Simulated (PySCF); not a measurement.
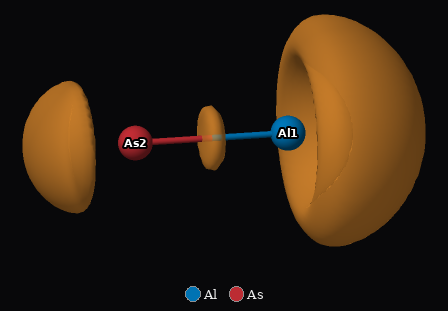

*AlAs (triplet). Isosurface of the electron localisation function at 0.85 (orange), seen from one side. Only the valence region is drawn (cores and ρ < 0.01 e/Å³ removed).*

All numbers below come from PBE0/def2-TZVPPD, non-relativistic Hamiltonian with scalar-relativistic core potentials where named, at a bond length of 2.539 Å in PySCF 2.14.0.

Where are the electrons localised?

At this value the surface marks out one region between bonded Al–As atoms (shared pairs), one lobe on Al, pointing away from the bonds (non-bonding electrons) and one lobe on As, pointing away from the bonds (non-bonding electrons).

Values along some short contacts:
Al–As (2.54 Å): the ELF peaks at about 0.90 between the atoms (a shared electron pair).
